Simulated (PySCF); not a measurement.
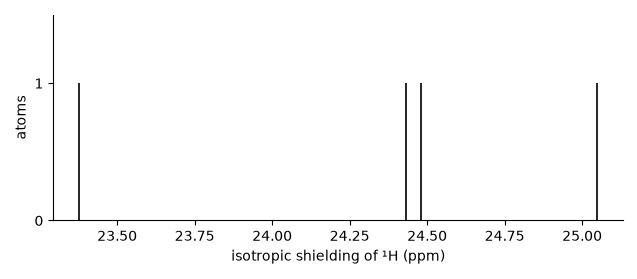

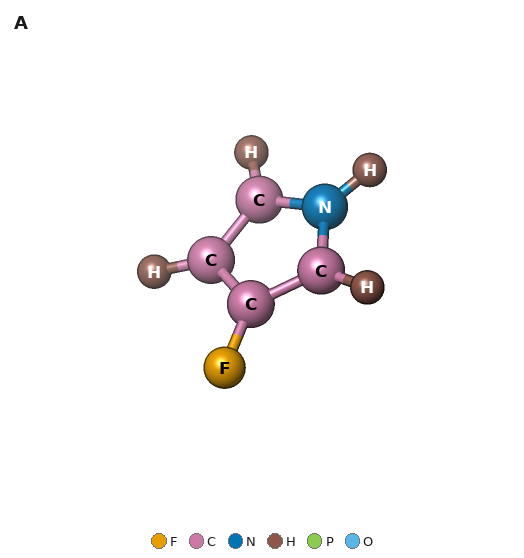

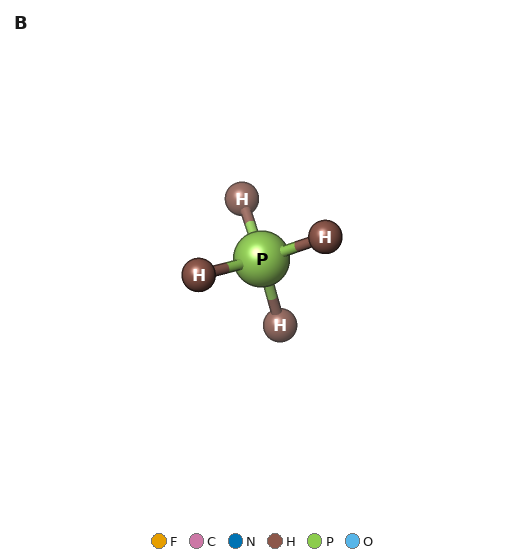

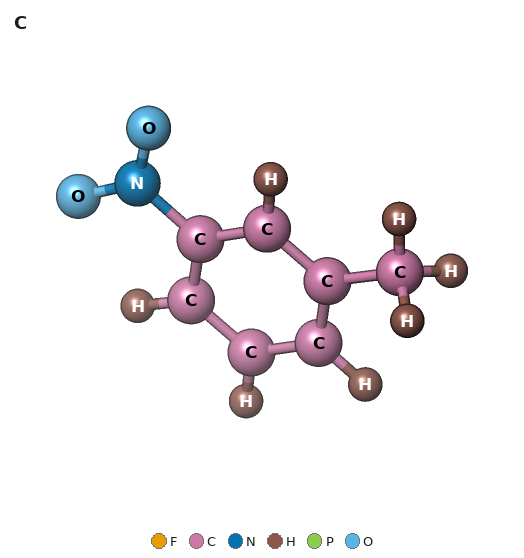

The sticks are computed shieldings of one of the molecules, for one fixed geometry (PBE0-D3(BJ)/def2-SVP) without averaging over rotations. Low shielding means a high chemical shift. Method: GIAO PBE0/pcSseg-1 NMR shielding, non-relativistic, IEF-PCM acetonitrile (PySCF 2.14.0).

> Which molecule gives this pattern?

A, `Fc1cc[nH]c1`. Its 4 H atoms give lines at 23.38, 24.43, 24.48, 25.05 ppm.

Time and hardware: 3 timed runs behind this (PBE0/pcSseg-1 NMR shielding; inputs of 5 to 17 atoms) took 1.1 to 33 s of wall time each, on one thread of various Arm Neoverse and Intel Xeon processors. The hosts were shared with other jobs.
